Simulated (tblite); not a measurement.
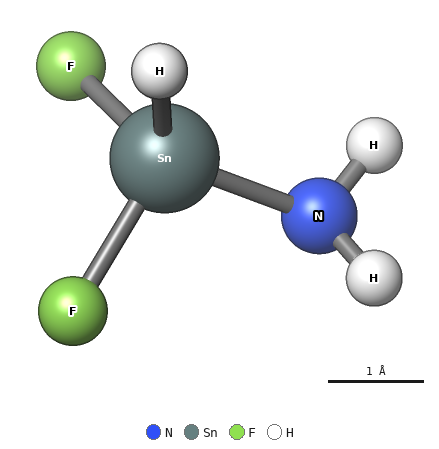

*The structure (ball-and-stick view, seen at a tilt). Sticks mark near contacts.*

**SnNH3F2 (charge +1): energy and gradient calculation**

SnNH3F2, charge +1, multiplicity 2, computed with IPEA1-xTB, U-SCC (tblite 0.8.0).

The geometry is that of the parent species in another charge or spin state. The geometry comes from this level: PBE0-D4/def2-TZVP.

The program's output:
```
Energy: -18.13471623 Eh
HOMO -18.9218 eV
LUMO -13.1437 eV, gap 5.7781 eV
Dipole moment: 7.2850 D, components 2.2062 5.6958 -3.9701
atom     charge      dE/dx        dE/dy        dE/dz   (Eh/bohr)
N 1     -0.0938   -0.0004092   -0.0077088    0.0039422
Sn2      0.5260   -0.0490249    0.0089070    0.0233930
F 3     -0.1409    0.0014692    0.0018186   -0.0070478
F 4     -0.1412    0.0053797    0.0050445   -0.0000997
H 5      0.2779    0.0031445   -0.0058462   -0.0063985
H 6      0.2777    0.0085987   -0.0012495    0.0031116
H 7      0.2942    0.0308420   -0.0009657   -0.0169008
gradient norm 0.067990 Eh/bohr
```

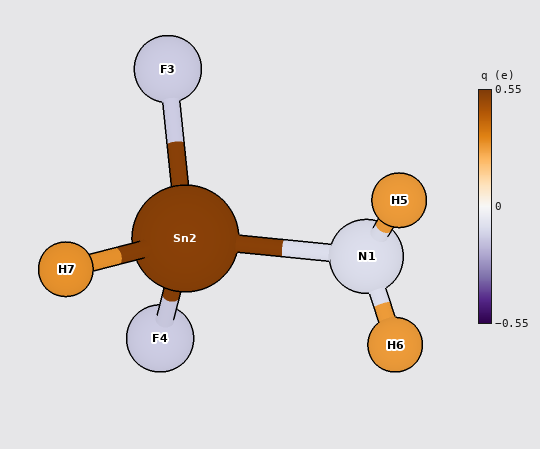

*Mulliken charges, as the colour of each atom (ball-and-stick view, seen at a tilt; atoms are numbered from 1 in the order of the input).*

By element: N −0.09, Sn +0.53, F −0.14 and H +0.28 to +0.29 e.

This output came from the following input.

Input (job.py):
```python
import json
import numpy as np
from tblite.interface import Calculator
from tblite.interface import symbols_to_numbers

symbols = list(map(str, np.loadtxt("molecule.xyz", skiprows=2, usecols=0, dtype=str, ndmin=1)))
numbers = np.array(symbols_to_numbers(symbols))
positions = np.loadtxt("molecule.xyz", skiprows=2, usecols=(1, 2, 3), ndmin=2) / 0.52917721

calc = Calculator("IPEA1-xTB", numbers, positions, charge=1, uhf=1)
calc.set("verbosity", 0)
calc.set("accuracy", 0.1)
calc.add("spin-polarization", 1.0)
sp = calc.singlepoint()

print(f"Energy: {sp.get('energy'):.8f} Eh")
eps = np.atleast_2d(sp.get("orbital-energies")) * 27.211386
occ = np.atleast_2d(sp.get("orbital-occupations"))
filled = occ.sum(axis=0) if eps.shape[0] == 1 else occ[0]
homo = np.nonzero(filled > 0.5)[0].max()
print(f"HOMO {eps[0, homo]:.4f} eV")
if homo + 1 < eps.shape[1]:
    print(f"LUMO {eps[0, homo + 1]:.4f} eV, gap {eps[0, homo + 1] - eps[0, homo]:.4f} eV")
mu = sp.get("dipole") * 2.541746
print(f"Dipole moment: {np.linalg.norm(mu):.4f} D, components " + " ".join(f"{c:.4f}" for c in mu))
q = sp.get("charges")
g = sp.get("gradient")
print("atom     charge      dE/dx        dE/dy        dE/dz   (Eh/bohr)")
for i, s in enumerate(symbols):
    print(f"{s:<2}{i + 1:<3} {q[i]:9.4f} {g[i, 0]:12.7f} {g[i, 1]:12.7f} {g[i, 2]:12.7f}")
print(f"gradient norm {np.linalg.norm(g):.6f} Eh/bohr")
out = {k: np.asarray(sp.get(k)).tolist() for k in ("energy", "gradient", "charges", "dipole", "orbital-energies", "orbital-occupations")}
out.update(symbols=symbols, positions=(positions * 0.529177210903).tolist())
json.dump(out, open("results.json", "w"))
```

File molecule.xyz:
```
7
start geometry
N     -0.867100     0.938700     0.041400
Sn     0.471600    -0.530400    -0.019800
F      0.874500    -0.869100     1.812600
F     -0.517600    -2.031300    -0.655200
H     -0.544100     1.794100     0.472900
H     -1.303800     1.155100    -0.844400
H      1.948000    -0.525100    -0.853200
```

Launched with:
```bash
python job.py
```

Key numbers:

- outcome: converged
- total energy: −18.134716 hartree
- basis functions: 30
- largest force: 2.831 eV/Å
- hardware: 1 thread of Intel Xeon @ 2.70GHz, 189 GiB of memory available, shared host
- peak memory: 0.067 GiB

The tblite run behind this (7 atoms in its input) needed 0.2 s (wall time) on one thread of Intel Xeon at 2.7 GHz. The machine was shared, so the time is rough.
